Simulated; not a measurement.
## Geometry relaxation of HfO2 (part 1 of 2)

System: HfO2 (slab, 6 atoms in the cell).
Method: DFT PBE+D3(BJ), scalar-relativistic, plane waves, PAW, PAW set soft_1, no spin polarisation.

The input holds or restrains some coordinates. Forces given for the steps count only the free coordinates.

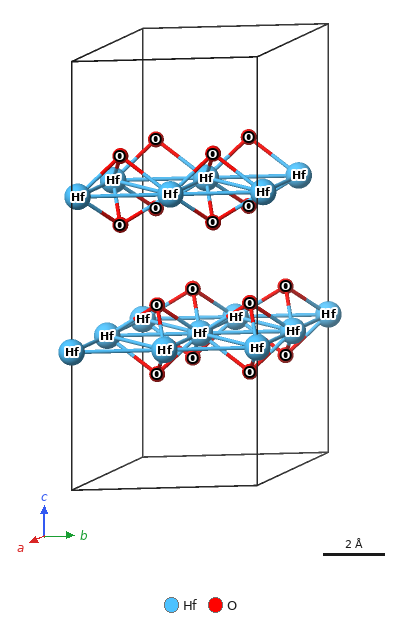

*The structure as given in the input (ball-and-stick view of the 2 × 2 repeat of the cell, with the vacuum cut short, seen slightly off an axis). An atom can appear more than once, as a periodic image.*

**Input file**
```yaml
crystal:
  lattice:
    - [3.1091091925, 0.0, 0.0]
    - [-1.5545545962, 2.6925675438, 0.0]
    - [0.0, 0.0, 22.1636674688]
  atoms:
    - { symbol: Hf, position: [0.0, 0.0, 0.2556686279] }
    - { symbol: O, position: [0.3333333333, 0.6666666667, 0.3081681824] }
    - { symbol: O, position: [0.3333333333, 0.6666666667, 0.2030349899] }
    - { symbol: Hf, position: [0.8333333333, 2.0, 0.4888254698] }
    - { symbol: O, position: [0.5, 1.3333333333, 0.541459253] }
    - { symbol: O, position: [0.5, 1.3333333333, 0.4363258427] }
basis:
  ecutwfc: 420
kpoints:
  mp_grid: { grid: [9, 9, 1] }
hamiltonian:
  xc: pbe
  pseudopotentials: { kind: paw, paw: { folder: soft_1 } }
  dispersion: d3bj
scf:
  occupations: { method: gaussian, width: 0.05 }
output:
  forces: true
  eigenvalues: true
  write_density: true
  write_potential: true
  elf: true
  volumetric_format: npy
relax:
  adjacent_minimum: "off"
  f_tol: 0.003
  max_steps: 20
  constraints: [{ site: 2 }, { sites: [0, 1, 3, 4, 5], fix: xy }]
efield:
  axis: 3
  dipole_correction: true
  ramp_width: 0.04
```

Command:
```bash
dft run input.yaml --threads 1 --pin off --max-ram 3072MiB --backend cpu --events-out ev --progress --plain --runs-dir out
```

**Output**
```
Engine: dft, aarch64-unknown-linux-gnu
Pseudopotentials: kind: paw
Pseudopotential: Hf, paw, valence charge 26, recommended cutoff 420 eV (normal), [file]
Pseudopotential: O, paw, valence charge 6, recommended cutoff 420 eV (normal), [file]
Functional definition: PBE
  parameter kappa = 0.804
  parameter beta = 0.06672455060314922
  exchange = pbe_x(kappa = kappa, mu = beta*pi^2/3)
  correlation = pbe_c(beta = beta)
Crystal: 6 atoms, lattice volume = 185.543 Å³
Basis set: ecut = 420 eV, 3615 PW (Γ), exchange–correlation on 48×48×300 points (8 copies of the dense FFT grid, shifted against one another)
Bands: 46, of which v1, the nominal top of the filled ones, is band 38 counted from 1 (37 counted from 0)
Symmetry: 1 space group operations
k-points: 41 of 81 (time reversal used)
Non-local potential: Hf, projectors of the file, l = 0: 3, l = 1: 2, l = 2: 2, l = 3: 3
Non-local potential: O, projectors of the file, l = 0: 2, l = 1: 2, l = 2: 1
PAW form: soft (Blöchl's): semilocal exchange-correlation on the pseudo side does not see the compensation charge
PAW one-centre angular grid: Hf, 590 points (default); XC on 64 Gauss nodes
PAW one-centre angular grid: O, 110 points (default); XC on 64 Gauss nodes
Initial density: superposition of atomic densities (neutral atoms: chi_scale 0, normalization atom)
Initial wavefunctions: pseudopotential atomic-orbital guess
Functional: x = pbe(κ = 0.804, μ = 0.2195149727645171), c = pbe(β = 0.06672455060314922)
SCF iter   1: F=—  HF=-33729.202229 eV  |F-HF|=—  |Δ(HF+E_count)|=         —  Δρ=1.21e-1  dr2=3.11e1  ethr=3.10e-3  p=-0.000 e·Å  D=-1.92e-8 V/Å  ΔV_dip=0.00 eV  dr2_dipole=6.98e-10  V_vac-E_F(+/−)=8.90/8.90 eV  ⟨swp⟩=5.4  Hψ=7149  notcnv=0  defer=11
efield: sawtooth ramp at fractional position 0.8522 (placed from the atoms, in the widest stretch of the axis that holds none; the zero of the levels goes with the place), width 0.0400; the density the first Hamiltonian is built on has a dipole p = -0.000 e·Å; the dipole correction subtracts the counter field D = -1.92e-8 V/Å, which shifts the + side's vacuum level by +0.00 eV against the − side's; the planar-averaged density in the ramp window peaks in size at 2.1e-6 e/Å³
preconditioner: auto → Resta (q_TF=auto, 2.351 Å⁻¹)  ε∞=2.7  [insulator: Δε(μ)=5.291 eV  Ē_g=17.743 eV  σ=0.050 eV  W_gap=1.00  n_scr=34 (ndim 8)  ℏωp=23.1 eV  f_vac=0.548  D(μ)=0.00/eV (n_scr^D=0)  ε∞_Penn≈2.7  vacuum switching on, ρ_ref=2.3e-2 e/Å³]
SCF iter   2: F=—  HF=-33722.198585 eV  |F-HF|=—  |Δ(HF+E_count)|=    7.00e0  Δρ=6.32e-2  dr2=4.14e0  ethr=3.10e-3  p=0.000 e·Å  D=7.75e-7 V/Å  ΔV_dip=-0.00 eV  dr2_dipole=4.62e-9  V_vac-E_F(+/−)=7.55/7.55 eV  ⟨swp⟩=4.2  Hψ=5301  notcnv=0  defer=149
SCF iter   3: F=—  HF=-33721.349990 eV  |F-HF|=—  |Δ(HF+E_count)|=   8.49e-1  Δρ=1.96e-2  dr2=5.53e-1  ethr=3.10e-3  p=-0.000 e·Å  D=-1.54e-6 V/Å  ΔV_dip=0.00 eV  dr2_dipole=5.96e-10  V_vac-E_F(+/−)=7.57/7.57 eV  ⟨swp⟩=2.6  Hψ=3689  notcnv=0  defer=137
SCF iter   4: F=—  HF=-33721.325026 eV  |F-HF|=—  |Δ(HF+E_count)|=   2.50e-2  Δρ=7.73e-3  dr2=1.21e-1  ethr=7.27e-4  p=0.000 e·Å  D=2.90e-5 V/Å  ΔV_dip=-0.00 eV  dr2_dipole=3.49e-8  V_vac-E_F(+/−)=7.30/7.31 eV  ⟨swp⟩=3.0  Hψ=3999  notcnv=0  defer=137
SCF iter   5: F=—  HF=-33721.267681 eV  |F-HF|=—  |Δ(HF+E_count)|=   5.73e-2  Δρ=2.94e-3  dr2=2.47e-2  ethr=1.60e-4  p=-0.000 e·Å  D=-7.71e-6 V/Å  ΔV_dip=0.00 eV  dr2_dipole=1.49e-8  V_vac-E_F(+/−)=7.11/7.11 eV  ⟨swp⟩=2.4  Hψ=3391  notcnv=0  defer=137
SCF iter   6: F=—  HF=-33721.263594 eV  |F-HF|=—  |Δ(HF+E_count)|=   4.09e-3  Δρ=1.70e-3  dr2=8.25e-3  ethr=3.25e-5  p=0.000 e·Å  D=2.25e-5 V/Å  ΔV_dip=-0.00 eV  dr2_dipole=1.29e-8  V_vac-E_F(+/−)=7.13/7.13 eV  ⟨swp⟩=2.5  Hψ=3441  notcnv=0  defer=137
SCF iter   7: F=—  HF=-33721.263102 eV  |F-HF|=—  |Δ(HF+E_count)|=   4.93e-4  Δρ=9.04e-4  dr2=2.12e-3  ethr=1.09e-5  p=0.000 e·Å  D=5.90e-6 V/Å  ΔV_dip=-0.00 eV  dr2_dipole=1.24e-10  V_vac-E_F(+/−)=7.08/7.08 eV  ⟨swp⟩=2.4  Hψ=3131  notcnv=0  defer=137
SCF iter   8: F=—  HF=-33721.262810 eV  |F-HF|=—  |Δ(HF+E_count)|=   2.91e-4  Δρ=2.02e-4  dr2=6.71e-5  ethr=2.79e-6  p=0.000 e·Å  D=5.77e-6 V/Å  ΔV_dip=-0.00 eV  dr2_dipole=1.06e-10  V_vac-E_F(+/−)=7.07/7.07 eV  ⟨swp⟩=2.0  Hψ=2329  notcnv=0  defer=137
SCF iter   9: F=—  HF=-33721.262903 eV  |F-HF|=—  |Δ(HF+E_count)|=   9.30e-5  Δρ=4.62e-5  dr2=5.95e-6  ethr=8.83e-8  p=0.000 e·Å  D=1.48e-5 V/Å  ΔV_dip=-0.00 eV  dr2_dipole=7.82e-9  V_vac-E_F(+/−)=7.07/7.07 eV  ⟨swp⟩=2.5  Hψ=3818  notcnv=0  defer=137
SCF iter  10: F=—  HF=-33721.262903 eV  |F-HF|=—  |Δ(HF+E_count)|=   6.90e-7  Δρ=1.30e-5  dr2=4.46e-7  ethr=7.84e-9  p=-0.000 e·Å  D=-2.52e-5 V/Å  ΔV_dip=0.00 eV  dr2_dipole=3.74e-8  V_vac-E_F(+/−)=7.07/7.07 eV  ⟨swp⟩=2.3  Hψ=2596  notcnv=0  defer=137
SCF iter  11: F=-33721.262902 eV  HF=-33721.262903 eV  |F-HF|=2.17e-7  |Δ(HF+E_count)|=   1.52e-8  Δρ=9.37e-6  dr2=2.11e-7  ethr=2.96e-10  p=0.000 e·Å  D=2.45e-5 V/Å  ΔV_dip=-0.00 eV  dr2_dipole=3.51e-8  V_vac-E_F(+/−)=7.07/7.07 eV  ⟨swp⟩=20.6  Hψ=20439  notcnv=0
SCF 1 converged in 11 iterations: F = -33721.262902 eV  dr2 = 2.11e-7
  Residual-converged pass: ⟨swp⟩=1.0  Hψ=2050  notcnv=0  max |occ|·‖R‖ = 7.0e-9 eV (tolerance 1.0e-8 eV)  dr2=2.11e-7  dr2_onsite=1.63e-8  max |Δocc| = 1.3e-167
  greatest PAW one-centre occupation: 0.999 electrons in one spin orbital (limit 2), on the Hf atom at site 0 (counted from 0), in its partial waves of l = 0
relax step   1: F+E_penalty+E_count = -33721.26290228 eV  Δ(F+E_penalty+E_count) = +0.000e0 eV  max|allowed force component| = 2.673e-2 eV/Å  Δτ_max = 0.0000 Å  (11 SCF iters, dr2 threshold 2.25e-7 eV, accepted)
Initial density: handed on by an earlier stage of this run
Initial wavefunctions: those handed on with the density
iter 1 solved again at ethr=8.17e-5 eV; its pass at ethr=3.10e-3 eV (dr2=6.21e-2 eV) is discarded
SCF iter   1: F=—  HF=-33721.272218 eV  |F-HF|=—  |Δ(HF+E_count)|=         —  Δρ=8.36e-3  dr2=6.32e-2  ethr=8.17e-5  p=0.000 e·Å  D=2.50e-5 V/Å  ΔV_dip=-0.00 eV  dr2_dipole=3.91e-4  V_vac-E_F(+/−)=7.06/7.06 eV  ⟨swp⟩=2.0  Hψ=7350  notcnv=0  defer=130
efield: sawtooth ramp at fractional position 0.8522 (handed on by an earlier solve), width 0.0400; the density the first Hamiltonian is built on has a dipole p = 0.000 e·Å; the dipole correction subtracts the counter field D = 2.50e-5 V/Å, which shifts the + side's vacuum level by -0.00 eV against the − side's; the planar-averaged density in the ramp window peaks in size at 1.4e-6 e/Å³
preconditioner: auto → Resta (q_TF=auto, 2.351 Å⁻¹)  ε∞=2.7  [insulator: Δε(μ)=1.877 eV  Ē_g=17.522 eV  σ=0.050 eV  W_gap=1.00  n_scr=34 (ndim 8)  ℏωp=23.1 eV  f_vac=0.583  D(μ)=0.00/eV (n_scr^D=0)  ε∞_Penn≈2.7  vacuum switching on, ρ_ref=2.2e-2 e/Å³]
SCF iter   2: F=—  HF=-33721.265857 eV  |F-HF|=—  |Δ(HF+E_count)|=   6.36e-3  Δρ=4.53e-3  dr2=1.90e-2  ethr=8.17e-5  p=0.005 e·Å  D=4.98e-3 V/Å  ΔV_dip=-0.11 eV  dr2_dipole=3.01e-4  V_vac-E_F(+/−)=6.98/7.09 eV  ⟨swp⟩=2.1  Hψ=2389  notcnv=0  defer=130
SCF iter   3: F=—  HF=-33721.269915 eV  |F-HF|=—  |Δ(HF+E_count)|=   4.06e-3  Δρ=4.08e-3  dr2=4.10e-2  ethr=2.50e-5  p=-0.005 e·Å  D=-5.35e-3 V/Å  ΔV_dip=0.12 eV  dr2_dipole=2.71e-3  V_vac-E_F(+/−)=7.16/7.04 eV  ⟨swp⟩=2.4  Hψ=3405  notcnv=0  defer=130  recentre
SCF iter   4: F=—  HF=-33721.264663 eV  |F-HF|=—  |Δ(HF+E_count)|=   5.25e-3  Δρ=4.83e-4  dr2=2.81e-4  ethr=2.50e-5  p=0.001 e·Å  D=1.40e-3 V/Å  ΔV_dip=-0.03 eV  dr2_dipole=1.48e-5  V_vac-E_F(+/−)=7.04/7.07 eV  ⟨swp⟩=2.1  Hψ=3128  notcnv=0  defer=130
SCF iter   5: F=—  HF=-33721.264702 eV  |F-HF|=—  |Δ(HF+E_count)|=   3.95e-5  Δρ=2.63e-4  dr2=8.77e-5  ethr=3.70e-7  p=0.000 e·Å  D=3.81e-4 V/Å  ΔV_dip=-0.01 eV  dr2_dipole=1.61e-7  V_vac-E_F(+/−)=7.05/7.06 eV  ⟨swp⟩=2.9  Hψ=3506  notcnv=0  defer=130
SCF iter   6: F=—  HF=-33721.264729 eV  |F-HF|=—  |Δ(HF+E_count)|=   2.69e-5  Δρ=6.18e-5  dr2=2.58e-6  ethr=1.15e-7  p=0.000 e·Å  D=2.48e-4 V/Å  ΔV_dip=-0.01 eV  dr2_dipole=8.08e-10  V_vac-E_F(+/−)=7.06/7.06 eV  ⟨swp⟩=2.1  Hψ=3050  notcnv=0  defer=130
SCF iter   7: F=—  HF=-33721.264761 eV  |F-HF|=—  |Δ(HF+E_count)|=   3.22e-5  Δρ=2.27e-5  dr2=8.18e-7  ethr=3.40e-9  p=0.000 e·Å  D=2.55e-4 V/Å  ΔV_dip=-0.01 eV  dr2_dipole=7.81e-8  V_vac-E_F(+/−)=7.06/7.06 eV  ⟨swp⟩=2.2  Hψ=3422  notcnv=0  defer=131
SCF iter   8: F=—  HF=-33721.264761 eV  |F-HF|=—  |Δ(HF+E_count)|=   7.08e-8  Δρ=1.34e-5  dr2=4.39e-7  ethr=1.08e-9  p=0.000 e·Å  D=3.26e-4 V/Å  ΔV_dip=-0.01 eV  dr2_dipole=2.29e-8  V_vac-E_F(+/−)=7.06/7.06 eV  ⟨swp⟩=2.8  Hψ=3455  notcnv=0  defer=131
iter 9 did not close the SCF: its close was put off until two iterations running show no level that it waits for move by more than its bar (scf_convergence_deferred on its scf_iter line)
SCF iter   9: F=-33721.264761 eV  HF=-33721.264761 eV  |F-HF|=1.11e-8  |Δ(HF+E_count)|=   2.20e-8  Δρ=5.31e-6  dr2=3.74e-8  ethr=5.88e-11  p=0.000 e·Å  D=3.06e-4 V/Å  ΔV_dip=-0.01 eV  dr2_dipole=2.40e-9  V_vac-E_F(+/−)=7.06/7.06 eV  ⟨swp⟩=17.0  Hψ=18114  notcnv=0
iter 10 did not close the SCF: its close was put off until two iterations running show no level that it waits for move by more than its bar (scf_convergence_deferred on its scf_iter line)
SCF iter  10: F=-33721.264761 eV  HF=-33721.264761 eV  |F-HF|=2.47e-9  |Δ(HF+E_count)|=   8.35e-9  Δρ=2.02e-6  dr2=3.83e-9  ethr=4.92e-11  p=0.000 e·Å  D=3.15e-4 V/Å  ΔV_dip=-0.01 eV  dr2_dipole=2.09e-11  V_vac-E_F(+/−)=7.06/7.06 eV  ⟨swp⟩=7.9  Hψ=14277  notcnv=0
SCF iter  11: F=-33721.264761 eV  HF=-33721.264761 eV  |F-HF|=3.32e-9  |Δ(HF+E_count)|=   3.59e-9  Δρ=1.28e-6  dr2=3.63e-9  ethr=5.05e-12  p=0.000 e·Å  D=3.16e-4 V/Å  ΔV_dip=-0.01 eV  dr2_dipole=2.88e-10  V_vac-E_F(+/−)=7.06/7.06 eV  ⟨swp⟩=7.3  Hψ=13163  notcnv=0
SCF 2 converged in 11 iterations: F = -33721.264761 eV  dr2 = 3.63e-9
  greatest PAW one-centre occupation: 0.999 electrons in one spin orbital (limit 2), on the Hf atom at site 3 (counted from 0), in its partial waves of l = 0
relax step   2: F+E_penalty+E_count = -33721.26476141 eV  Δ(F+E_penalty+E_count) = -1.859e-3 eV  max|allowed force component| = 3.915e-2 eV/Å  Δτ_max = 0.1044 Å  (11 SCF iters, accepted)
SCF iter   1: F=—  HF=-33721.264922 eV  |F-HF|=—  |Δ(HF+E_count)|=         —  Δρ=1.03e-3  dr2=9.44e-4  ethr=1.22e-5  p=0.000 e·Å  D=3.16e-4 V/Å  ΔV_dip=-0.01 eV  dr2_dipole=4.02e-6  V_vac-E_F(+/−)=7.06/7.06 eV  ⟨swp⟩=2.7  Hψ=4049  notcnv=0  defer=131
efield: sawtooth ramp at fractional position 0.8522 (handed on by an earlier solve), width 0.0400; the density the first Hamiltonian is built on has a dipole p = 0.000 e·Å; the dipole correction subtracts the counter field D = 3.16e-4 V/Å, which shifts the + side's vacuum level by -0.01 eV against the − side's; the planar-averaged density in the ramp window peaks in size at 1.8e-6 e/Å³
preconditioner: auto → Resta (q_TF=auto, 2.351 Å⁻¹)  ε∞=2.7  [insulator: Δε(μ)=1.859 eV  Ē_g=17.523 eV  σ=0.050 eV  W_gap=1.00  n_scr=34 (ndim 8)  ℏωp=23.1 eV  f_vac=0.584  D(μ)=0.00/eV (n_scr^D=0)  ε∞_Penn≈2.7  vacuum switching on, ρ_ref=2.2e-2 e/Å³]
SCF iter   2: F=—  HF=-33721.264797 eV  |F-HF|=—  |Δ(HF+E_count)|=   1.24e-4  Δρ=5.48e-4  dr2=2.74e-4  ethr=1.24e-6  p=0.001 e·Å  D=7.92e-4 V/Å  ΔV_dip=-0.02 eV  dr2_dipole=4.82e-6  V_vac-E_F(+/−)=7.04/7.06 eV  ⟨swp⟩=2.0  Hψ=2700  notcnv=0  defer=131
SCF iter   3: F=—  HF=-33721.264859 eV  |F-HF|=—  |Δ(HF+E_count)|=   6.13e-5  Δρ=5.02e-4  dr2=6.40e-4  ethr=3.60e-7  p=-0.001 e·Å  D=-7.37e-4 V/Å  ΔV_dip=0.02 eV  dr2_dipole=5.06e-5  V_vac-E_F(+/−)=7.07/7.05 eV  ⟨swp⟩=2.0  Hψ=3141  notcnv=0  defer=131  recentre
SCF iter   4: F=—  HF=-33721.264774 eV  |F-HF|=—  |Δ(HF+E_count)|=   8.48e-5  Δρ=5.88e-5  dr2=4.47e-6  ethr=3.60e-7  p=0.000 e·Å  D=2.17e-4 V/Å  ΔV_dip=-0.00 eV  dr2_dipole=3.14e-7  V_vac-E_F(+/−)=7.05/7.05 eV  ⟨swp⟩=2.0  Hψ=2859  notcnv=0  defer=131
SCF iter   5: F=—  HF=-33721.264852 eV  |F-HF|=—  |Δ(HF+E_count)|=   7.78e-5  Δρ=3.00e-5  dr2=9.88e-7  ethr=5.88e-9  p=0.000 e·Å  D=8.64e-5 V/Å  ΔV_dip=-0.00 eV  dr2_dipole=2.90e-9  V_vac-E_F(+/−)=7.05/7.05 eV  ⟨swp⟩=3.0  Hψ=3305  notcnv=0  defer=131
SCF iter   6: F=-33721.264852 eV  HF=-33721.264852 eV  |F-HF|=7.30e-9  |Δ(HF+E_count)|=   9.86e-8  Δρ=7.43e-6  dr2=4.41e-8  ethr=1.26e-10  p=0.000 e·Å  D=6.97e-5 V/Å  ΔV_dip=-0.00 eV  dr2_dipole=5.84e-12  V_vac-E_F(+/−)=7.05/7.05 eV  ⟨swp⟩=15.7  Hψ=18750  notcnv=0
SCF 3 converged in 6 iterations: F = -33721.264852 eV  dr2 = 4.41e-8
relax step   3: F+E_penalty+E_count = -33721.26485166 eV  Δ(F+E_penalty+E_count) = -9.025e-5 eV  max|allowed force component| = 7.956e-3 eV/Å  Δτ_max = 0.0131 Å  (6 SCF iters, dr2 threshold 9.58e-8 eV, accepted)
SCF iter   1: F=—  HF=-33721.264788 eV  |F-HF|=—  |Δ(HF+E_count)|=         —  Δρ=2.96e-4  dr2=7.56e-5  ethr=1.01e-6  p=0.000 e·Å  D=6.97e-5 V/Å  ΔV_dip=-0.00 eV  dr2_dipole=7.31e-7  V_vac-E_F(+/−)=7.05/7.05 eV  ⟨swp⟩=2.4  Hψ=3980  notcnv=0  defer=110
efield: sawtooth ramp at fractional position 0.8522 (handed on by an earlier solve), width 0.0400; the density the first Hamiltonian is built on has a dipole p = 0.000 e·Å; the dipole correction subtracts the counter field D = 6.97e-5 V/Å, which shifts the + side's vacuum level by -0.00 eV against the − side's; the planar-averaged density in the ramp window peaks in size at 1.4e-6 e/Å³
preconditioner: auto → Resta (q_TF=auto, 2.351 Å⁻¹)  ε∞=2.7  [insulator: Δε(μ)=1.860 eV  Ē_g=17.521 eV  σ=0.050 eV  W_gap=1.00  n_scr=34 (ndim 8)  ℏωp=23.1 eV  f_vac=0.584  D(μ)=0.00/eV (n_scr^D=0)  ε∞_Penn≈2.7  vacuum switching on, ρ_ref=2.2e-2 e/Å³]
SCF iter   2: F=—  HF=-33721.264829 eV  |F-HF|=—  |Δ(HF+E_count)|=   4.17e-5  Δρ=1.58e-4  dr2=2.23e-5  ethr=9.95e-8  p=-0.000 e·Å  D=-1.48e-4 V/Å  ΔV_dip=0.00 eV  dr2_dipole=4.13e-7  V_vac-E_F(+/−)=7.06/7.05 eV  ⟨swp⟩=2.0  Hψ=2722  notcnv=0  defer=111
SCF iter   3: F=—  HF=-33721.264837 eV  |F-HF|=—  |Δ(HF+E_count)|=   7.10e-6  Δρ=1.50e-4  dr2=5.73e-5  ethr=2.94e-8  p=0.000 e·Å  D=3.03e-4 V/Å  ΔV_dip=-0.01 eV  dr2_dipole=5.22e-6  V_vac-E_F(+/−)=7.05/7.06 eV  ⟨swp⟩=2.0  Hψ=3181  notcnv=0  defer=111  recentre
SCF iter   4: F=—  HF=-33721.264820 eV  |F-HF|=—  |Δ(HF+E_count)|=   1.63e-5  Δρ=1.54e-5  dr2=2.29e-7  ethr=2.94e-8  p=-0.000 e·Å  D=-4.73e-6 V/Å  ΔV_dip=0.00 eV  dr2_dipole=1.62e-8  V_vac-E_F(+/−)=7.05/7.05 eV  ⟨swp⟩=2.0  Hψ=2913  notcnv=0  defer=111
SCF iter   5: F=—  HF=-33721.264855 eV  |F-HF|=—  |Δ(HF+E_count)|=   3.48e-5  Δρ=6.52e-6  dr2=5.25e-8  ethr=3.01e-10  p=0.000 e·Å  D=3.04e-5 V/Å  ΔV_dip=-0.00 eV  dr2_dipole=1.97e-10  V_vac-E_F(+/−)=7.05/7.05 eV  ⟨swp⟩=3.0  Hψ=3576  notcnv=0  defer=111
SCF iter   6: F=-33721.264855 eV  HF=-33721.264855 eV  |F-HF|=2.47e-10  |Δ(HF+E_count)|=   1.99e-9  Δρ=1.99e-6  dr2=4.07e-9  ethr=1.18e-11  p=0.000 e·Å  D=3.23e-5 V/Å  ΔV_dip=-0.00 eV  dr2_dipole=2.48e-11  V_vac-E_F(+/−)=7.05/7.05 eV  ⟨swp⟩=13.0  Hψ=16255  notcnv=0
SCF 4 converged in 6 iterations: F = -33721.264855 eV  dr2 = 4.07e-9
relax step   4: F+E_penalty+E_count = -33721.26485506 eV  Δ(F+E_penalty+E_count) = -3.398e-6 eV  max|allowed force component| = 6.834e-4 eV/Å  Δτ_max = 0.0037 Å  (6 SCF iters, accepted)
```

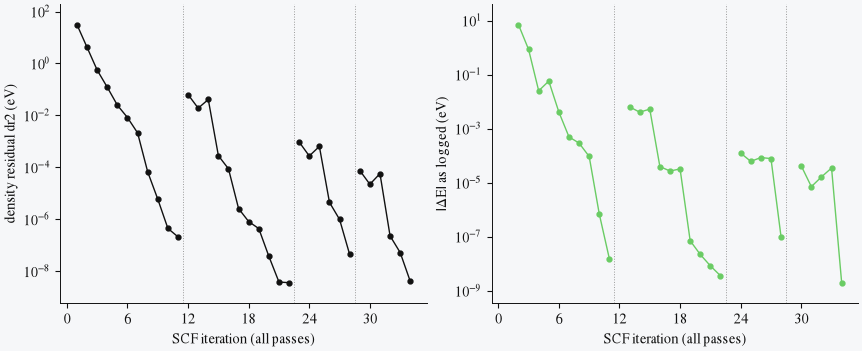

*Convergence of the self-consistent field: density residual dr2 and size of the energy change against the SCF iteration. The dotted lines part the SCF passes of the relaxation: geometry steps, rejected trials and re-solves on a re-selected basis.*

The passes take 11, 11, 6 and 6 iterations.

Timing: a run of the PBE+D3(BJ) relaxation behind this (6 atoms in its input) took 2.4 min of wall time on one thread of Intel Xeon Platinum 8259CL (Skylake/Cascade Lake), with a peak memory of 0.62 GiB. The host was shared with other jobs. The program was a development build.
